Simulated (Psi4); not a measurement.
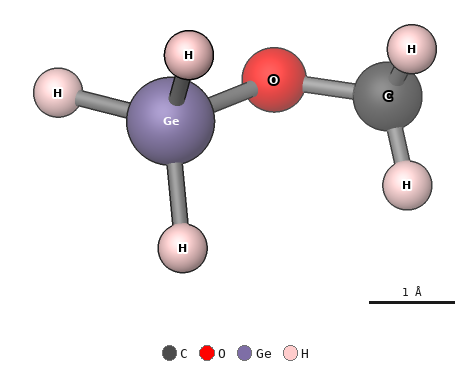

*The input geometry (ball-and-stick view, seen at a tilt). Sticks mark near contacts.*

## Single-point calculation, with input and output: CH5GeO

CH5GeO, multiplicity 2, computed with MP2/def2-TZVP, UHF (Psi4 1.11).

Input file (job.inp)
```
memory 1600 mb

molecule m {
  0 2
  C     -0.461600     0.939500    -0.879600
  O     -0.657300    -0.383600    -0.447300
  Ge     0.409500    -1.004400     0.834300
  H      0.540900     1.094500    -1.301500
  H     -0.607700     1.666800    -0.069200
  H      1.870200    -0.939000     0.345100
  H     -0.054100    -2.444000     1.070300
  H      0.242900    -0.128600     2.092200
  units angstrom
  symmetry c1
}

set basis def2-TZVP
set reference uhf
set num_frozen_docc 11

energy('mp2')
```

Hardware: 1 thread of Intel Xeon @ 2.50GHz (Skylake/Cascade Lake), 176 GiB of memory available, shared host.

Launch command:
```bash
psi4 job.inp job.out -n 1
```

Log
```
Psi4 1.11 release

    SCF Algorithm Type (re)set to DF.

   => Loading Basis Set <=

    Name: DEF2-TZVP
    Role: ORBITAL
    Keyword: BASIS

         ---------------------------------------------------------
                                   SCF
                              UHF Reference
                        1 Threads,   1525 MiB Core
         ---------------------------------------------------------

  ==> Geometry <==

    Molecular point group: c1
    Full point group: C1

    Geometry (in Angstrom), charge = 0, multiplicity = 2:

       Center              X                  Y                   Z               Mass
    ------------   -----------------  -----------------  -----------------  -----------------
         C           -0.613306988362     1.592710314734    -1.310774239724    12.000000000000
         O           -0.809006988362     0.269610314734    -0.878474239724    15.994914619570
         GE           0.257793011638    -0.351189685266     0.403125760276    73.921177761000
         H            0.389193011638     1.747710314734    -1.732674239724     1.007825032230
         H           -0.759406988362     2.320010314734    -0.500374239724     1.007825032230
         H            1.718493011638    -0.285789685266    -0.086074239724     1.007825032230
         H           -0.205806988362    -1.790789685266     0.639125760276     1.007825032230
         H            0.091193011638     0.524610314734     1.661025760276     1.007825032230

  Running in c1 symmetry.

  Rotational constants: A =      0.99648  B =      0.14557  C =      0.13692 [cm^-1]
  Rotational constants: A =  29873.62873  B =   4364.07766  C =   4104.61969 [MHz]
  Nuclear repulsion =  194.866410774649552

  Charge       = 0
  Multiplicity = 2
  Electrons    = 51
  Nalpha       = 26
  Nbeta        = 25

  ==> Algorithm <==

  SCF Algorithm Type is DF.
  DIIS enabled.
  MOM disabled.
  Fractional occupation disabled.
  Guess Type is SAD.
  Energy threshold   = 1.00e-08
  Density threshold  = 1.00e-08
  Integral threshold = 1.00e-12

  ==> Primary Basis <==

  Basis Set: DEF2-TZVP
    Blend: DEF2-TZVP
    Number of shells: 58
    Number of basis functions: 140
    Number of Cartesian functions: 157
    Spherical Harmonics?: true
    Max angular momentum: 3

   => Loading Basis Set <=

    Name: (DEF2-TZVP AUX)
    Role: JKFIT
    Keyword: DF_BASIS_SCF

  ==> Integral Setup <==

  DFHelper Memory: AOs need 0.080 GiB; user supplied 1.118 GiB.
  SCF_SUBTYPE=INCORE selected. In-core MEM_DF algorithm will be used.
  Using in-core AOs.

  ==> MemDFJK: Density-Fitted J/K Matrices <==

    J tasked:                   Yes
    K tasked:                   Yes
    wK tasked:                   No
    Memory [MiB]:              1144
    Algorithm:                 Core
    Schwarz Cutoff:           1E-12
    Mask sparsity (%):       0.8469
    Fitting Condition:        1E-10

   => Auxiliary Basis Set <=

  Basis Set: (DEF2-TZVP AUX)
    Blend: DEF2-UNIVERSAL-JKFIT
    Number of shells: 140
    Number of basis functions: 508
    Number of Cartesian functions: 653
    Spherical Harmonics?: true
    Max angular momentum: 5

  Minimum eigenvalue in the overlap matrix is 1.8354159375E-03.
  Reciprocal condition number of the overlap matrix is 2.8170071501E-04.
    Using symmetric orthogonalization.

  ==> Pre-Iterations <==

  SCF Guess: Superposition of Atomic Densities via on-the-fly atomic UHF (no occupation information).

   -------------------------
    Irrep   Nso     Nmo
   -------------------------
     A        140     140
   -------------------------
    Total     140     140
   -------------------------

  ==> Iterations <==

                           Total Energy        Delta E     RMS |[F,P]|

   @DF-UHF iter SAD: -2186.52063718241834   -2.18652e+03   0.00000e+00
   @DF-UHF iter   1: -2189.70778188300710   -3.18714e+00   1.94859e-02 DIIS/ADIIS
   @DF-UHF iter   2: -2190.21622844861395   -5.08447e-01   1.77195e-02 DIIS/ADIIS
   @DF-UHF iter   3: -2190.99003889867254   -7.73810e-01   9.61392e-04 DIIS/ADIIS
   @DF-UHF iter   4: -2190.99691708807086   -6.87819e-03   2.38658e-04 DIIS/ADIIS
   @DF-UHF iter   5: -2190.99772200595135   -8.04918e-04   8.50886e-05 DIIS
   @DF-UHF iter   6: -2190.99786171160440   -1.39706e-04   4.57861e-05 DIIS
   @DF-UHF iter   7: -2190.99792469627027   -6.29847e-05   1.70293e-05 DIIS
   @DF-UHF iter   8: -2190.99793591114940   -1.12149e-05   6.47468e-06 DIIS
   @DF-UHF iter   9: -2190.99793745427633   -1.54313e-06   2.46443e-06 DIIS
   @DF-UHF iter  10: -2190.99793769544067   -2.41164e-07   8.34551e-07 DIIS
   @DF-UHF iter  11: -2190.99793772025350   -2.48128e-08   2.84605e-07 DIIS
   @DF-UHF iter  12: -2190.99793772300063   -2.74713e-09   1.19552e-07 DIIS
   @DF-UHF iter  13: -2190.99793772347903   -4.78394e-10   4.89078e-08 DIIS
   @DF-UHF iter  14: -2190.99793772356543   -8.64020e-11   2.07608e-08 DIIS
   @DF-UHF iter  15: -2190.99793772358498   -1.95541e-11   9.58374e-09 DIIS
  Energy and wave function converged.

  ==> Post-Iterations <==

   @Spin Contamination Metric:   8.420813365E-03
   @S^2 Expected:                7.500000000E-01
   @S^2 Observed:                7.584208134E-01
   @S   Expected:                5.000000000E-01
   @S   Observed:                5.000000000E-01

    Orbital Energies [Eh]
    ---------------------

    Alpha Occupied:

       1A   -405.250931     2A    -52.157508     3A    -46.245411
       4A    -46.245151     5A    -46.245139     6A    -20.557033
       7A    -11.299017     8A     -7.203472     9A     -5.180204
      10A     -5.178876    11A     -5.178783    12A     -1.660701
      13A     -1.654621    14A     -1.654109    15A     -1.650104
      16A     -1.649883    17A     -1.340486    18A     -0.913952
      19A     -0.749032    20A     -0.637338    21A     -0.605464
      22A     -0.579117    23A     -0.497596    24A     -0.478043
      25A     -0.440151    26A     -0.390417

    Alpha Virtual:

      27A      0.120146    28A      0.152713    29A      0.176019
      30A      0.179445    31A      0.188637    32A      0.226435
      33A      0.254048    34A      0.287722    35A      0.294079
      36A      0.325827    37A      0.342943    38A      0.344390
      39A      0.370830    40A      0.378035    41A      0.446281
      42A      0.517301    43A      0.521601    44A      0.524342
      45A      0.546002    46A      0.595622    47A      0.634514
      48A      0.634913    49A      0.645475    50A      0.666424
      51A      0.707704    52A      0.786891    53A      0.795122
      54A      0.864416    55A      0.913209    56A      0.941579
      57A      0.961229    58A      1.069870    59A      1.099039
      60A      1.107769    61A      1.130106    62A      1.151551
      63A      1.179344    64A      1.191946    65A      1.253301
      66A      1.258287    67A      1.289186    68A      1.338982
      69A      1.387090    70A      1.413660    71A      1.473005
      72A      1.552027    73A      1.617703    74A      1.763682
      75A      1.821954    76A      1.858010    77A      1.971341
      78A      1.988946    79A      2.012548    80A      2.038112
      81A      2.066787    82A      2.150748    83A      2.162836
      84A      2.216319    85A      2.227946    86A      2.257916
      87A      2.301664    88A      2.326542    89A      2.418534
      90A      2.480107    91A      2.482634    92A      2.625673
      93A      2.627290    94A      2.642280    95A      2.660541
      96A      2.709139    97A      2.801874    98A      2.824514
      99A      2.918546   100A      2.925431   101A      2.948635
     102A      3.026257   103A      3.040667   104A      3.073914
     105A      3.225511   106A      3.239570   107A      3.264609
     108A      3.286567   109A      3.306567   110A      3.348188
     111A      3.416813   112A      3.458171   113A      3.477646
     114A      3.699691   115A      3.746305   116A      3.765704
     117A      3.819551   118A      3.888718   119A      3.928279
     120A      4.481279   121A      4.646292   122A      4.824806
     123A      4.827136   124A      4.869619   125A      5.250598
     126A      5.654821   127A      5.655542   128A      5.779290
     129A      5.829295   130A      6.207230   131A      6.223960
     132A      6.368718   133A      6.462836   134A      7.063748
     135A      7.152260   136A      7.273280   137A      7.564351
     138A      7.592220   139A     23.145252   140A     45.368665

    Beta Occupied:

       1A   -405.250787     2A    -52.157371     3A    -46.245184
       4A    -46.245103     5A    -46.245058     6A    -20.554062
       7A    -11.271971     8A     -7.203065     9A     -5.179446
      10A     -5.178841    11A     -5.178665    12A     -1.659837
      13A     -1.654444    14A     -1.654060    15A     -1.650024
      16A     -1.649798    17A     -1.327018    18A     -0.848503
      19A     -0.736704    20A     -0.623241    21A     -0.596719
      22A     -0.530590    23A     -0.493378    24A     -0.471204
      25A     -0.436232

    Beta Virtual:

      26A      0.102970    27A      0.122409    28A      0.159683
      29A      0.179929    30A      0.181253    31A      0.197584
      32A      0.235961    33A      0.260895    34A      0.293076
      35A      0.295285    36A      0.345958    37A      0.352069
      38A      0.372893    39A      0.380802    40A      0.396148
      41A      0.466683    42A      0.525262    43A      0.536449
      44A      0.538451    45A      0.559699    46A      0.604241
      47A      0.639677    48A      0.651295    49A      0.657200
      50A      0.671357    51A      0.717877    52A      0.796172
      53A      0.798996    54A      0.884172    55A      0.921718
      56A      0.963627    57A      0.987364    58A      1.076737
      59A      1.114064    60A      1.118470    61A      1.133806
      62A      1.159758    63A      1.180437    64A      1.195323
      65A      1.260887    66A      1.261464    67A      1.302777
      68A      1.350708    69A      1.388768    70A      1.419948
      71A      1.494623    72A      1.556273    73A      1.677251
      74A      1.775051    75A      1.858397    76A      1.870301
      77A      1.987368    78A      1.997854    79A      2.016843
      80A      2.039487    81A      2.069164    82A      2.153591
      83A      2.164365    84A      2.224883    85A      2.230126
      86A      2.259513    87A      2.308015    88A      2.338968
      89A      2.425084    90A      2.490989    91A      2.492761
      92A      2.628582    93A      2.631055    94A      2.643049
      95A      2.660995    96A      2.713386    97A      2.809513
      98A      2.825560    99A      2.924335   100A      2.927394
     101A      2.964522   102A      3.030124   103A      3.043245
     104A      3.084832   105A      3.243687   106A      3.255389
     107A      3.268184   108A      3.295896   109A      3.318215
     110A      3.398135   111A      3.448771   112A      3.486423
     113A      3.509454   114A      3.721836   115A      3.760252
     116A      3.780990   117A      3.842920   118A      3.908681
     119A      3.945795   120A      4.495231   121A      4.658837
     122A      4.825049   123A      4.827472   124A      4.876280
     125A      5.252052   126A      5.658140   127A      5.658843
     128A      5.781834   129A      5.832362   130A      6.210618
     131A      6.224778   132A      6.373158   133A      6.466294
     134A      7.071025   135A      7.158107   136A      7.273542
     137A      7.566550   138A      7.597486   139A     23.166279
     140A     45.370758

    Final Occupation by Irrep:
              A
    DOCC [    25 ]
    SOCC [     1 ]
    NA   [    26 ]
    NB   [    25 ]

  @DF-UHF Final Energy: -2190.99793772358498

   => Energetics <=

    Nuclear Repulsion Energy =            194.8664107746495517
    One-Electron Energy =               -3441.0448485070546667
    Two-Electron Energy =                1055.1805000088199904
    Total Energy =                      -2190.9979377235849825

  UHF NO Occupations:
  HONO-2 :   24  A 1.9990968
  HONO-1 :   25  A 1.9979682
  HONO-0 :   26  A 1.0000000
  LUNO+0 :   27  A 0.0020318
  LUNO+1 :   28  A 0.0009032
  LUNO+2 :   29  A 0.0008127
  LUNO+3 :   30  A 0.0004172

Computation Completed

Properties will be evaluated at   0.000000,   0.000000,   0.000000 [a0]

Properties computed using the SCF density matrix

 Multipole Moments:

 ------------------------------------------------------------------------------------
     Multipole            Electronic (a.u.)      Nuclear  (a.u.)        Total (a.u.)
 ------------------------------------------------------------------------------------

 L = 1.  Multiply by 2.5417464519 to convert [e a0] to [Debye]
 Dipole X            :          1.8336584           -1.2639554            0.5697029
 Dipole Y            :         -5.5281409            5.6518421            0.1237012
 Dipole Z            :          4.2740946           -3.8009691            0.4731255
 Magnitude           :                                                    0.7508070

 ------------------------------------------------------------------------------------

	total time  =          5 seconds =       0.08 minutes

  //>>>>>>>>>>>>>>>>>>>>>>>>>>>>>>>>>>>//
  //               DFMP2               //
  //<<<<<<<<<<<<<<<<<<<<<<<<<<<<<<<<<<<//

   => Loading Basis Set <=

    Name: (DEF2-TZVP AUX)
    Role: RIFIT
    Keyword: DF_BASIS_MP2

	 --------------------------------------------------------
	                          DF-MP2
	      2nd-Order Density-Fitted Moller-Plesset Theory
	              UMP2 Wavefunction,   1 Threads

	 --------------------------------------------------------

	 --------------------------------------------------------
	                 NBF =   140, NAUX =   386
	 --------------------------------------------------------
	   CLASS    FOCC     OCC    AOCC    AVIR     VIR    FVIR
	   ALPHA      11      26      15     114     114       0
	    BETA      11      25      14     115     115       0
	 --------------------------------------------------------

	-----------------------------------------------------------
	 ==================> DF-MP2 Energies <====================
	-----------------------------------------------------------
	 Reference Energy          =   -2190.9979377235849825 [Eh]
	 Singles Energy            =      -0.0000000000000000 [Eh]
	 Same-Spin Energy          =      -0.1616675323120770 [Eh]
	 Opposite-Spin Energy      =      -0.4668244159818311 [Eh]
	 Correlation Energy        =      -0.6284919482939081 [Eh]
	 Total Energy              =   -2191.6264296718786682 [Eh]
	-----------------------------------------------------------
	 ================> DF-SCS-MP2 Energies <==================
	-----------------------------------------------------------
	 SCS Same-Spin Scale       =       0.3333333333333333 [-]
	 SCS Opposite-Spin Scale   =       1.2000000000000000 [-]
	 SCS Same-Spin Energy      =      -0.0538891774373590 [Eh]
	 SCS Opposite-Spin Energy  =      -0.5601892991781973 [Eh]
	 SCS Correlation Energy    =      -0.6140784766155563 [Eh]
	 SCS Total Energy          =   -2191.6120162002007419 [Eh]
	-----------------------------------------------------------

	total time  =          1 seconds =       0.02 minutes

    Psi4 run time: 0:00:06.23
```

Results in brief

| quantity | value |
| --- | --- |
| outcome | converged |
| total energy | −2191.626430 hartree |
| SCF energy | −2190.997938 hartree |
| MP2 energy | −2191.626430 hartree |
| correlation energy | −0.628492 hartree |
| basis functions | 140 |
| ⟨S²⟩ | 0.758 |
| wall time | 7.8 s |
| peak memory | 0.3 GiB |
